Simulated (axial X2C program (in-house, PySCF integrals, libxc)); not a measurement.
**ISr: relativistic diatomic calculation**

ISr, single determinant with Ω = 1/2. Computed at this level: r2SCAN0, two-component X2C with atomic mean-field Coulomb and Gaunt terms, I dyall-cv3z, Sr dyall-cv3z (cores contracted) (axial X2C program (in-house, PySCF integrals, libxc)).

Results in brief:

- outcome: converged
- bond length rₑ: 2.979 Å
- ωₑ: 173.4 cm⁻¹
- energy at the minimum: −10290.87512 hartree
- depth below the fragments: 3.29 eV
- hardware: 1 thread of Intel Xeon @ 2.80GHz (Skylake/Cascade Lake), 24 GiB of memory available, shared host
- wall time: 19 s
- peak memory: 0.71 GiB

Notes:

Caveats: 5 of the 10 points asked for were kept.

Input:
```
{"zs": [53, 38], "q": 0, "bas": ["dyall-cv3z", "dyall-cv3z"], "levels": ["PBE0", "HF", "r2SCAN0"], "cc": true, "r0": 3.18, "thr": -1.0, "nmax": 90, "npts": 10, "nst": 2, "ntry": 6}
```

The line is the task of a batch: nuclear charges, charge, bases, the levels to run, a first guess of the distance and further settings. This report covers r2SCAN0 with spin-orbit coupling. The log is that of the reference distance 2.983 Å.

The run was one of a batch that the task file lists, launched with:
```bash
python <driver script> task.json out
```

The program's output:
```
two-component X2C + atomic mean field  r2SCAN0
basis functions 257  fitting functions 1312  grid points 5804
iter        total energy     max residual
   1     -10290.871404753     1.27e-01
   2     -10290.875080833     2.06e-03
   3     -10290.875102616     2.31e-03
   4     -10290.875120041     3.89e-04
   5     -10290.875120732     2.93e-04
   6     -10290.875121309     3.38e-05
   7     -10290.875121319     1.75e-05
   8     -10290.875121327     6.42e-06
converged
one-electron -14856.94747925  Coulomb 4503.56197712  exact exchange -71.06821746  xc functional -218.04113534  nuclear repulsion 357.27888126  atomic mean-field constant -5.65914766
```

The points of the curve:

```
R (Å)    E (hartree)  dipole (D; origin at the first atom, positive when the second is positive)  highest filled (eV)  lowest empty (eV)
2.804  −10290.871206                                                                        4.45                −4.18              −2.17
2.893  −10290.874281                                                                        4.87                −4.26              −2.23
2.983  −10290.875121                                                                        5.31                −4.35              −2.30
3.087  −10290.874010                                                                        5.86                −4.45              −2.38
3.192  −10290.871296                                                                        6.43                −4.55              −2.46
```

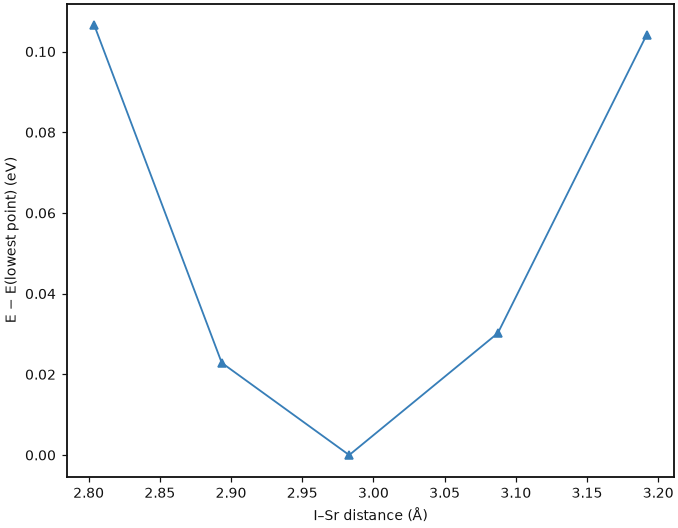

Energy at 5 bond lengths, for one set of occupations held fixed; the line joins the points. A polynomial of degree 3 through 5 points gives rₑ = 2.979 Å, ωₑ = 173.4 cm⁻¹ and Bₑ = 0.03659 cm⁻¹. The minimum lies 3.29 eV below I + Sr, each computed as one determinant at the same level.

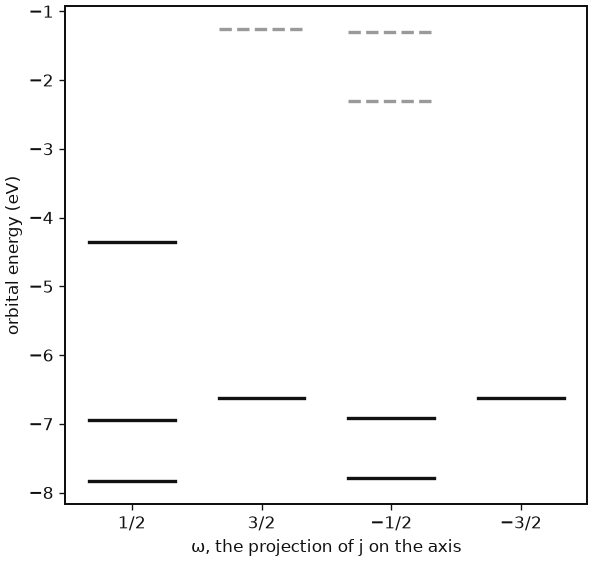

Orbital energies near the frontier at 2.98 Å, filled (solid) and empty (dashed). The highest filled spinor (1/2; 75 % Sr s, 16 % Sr p) lies at −4.35 eV, the lowest empty one (−1/2; 76 % Sr s, 20 % Sr p) at −2.30 eV.
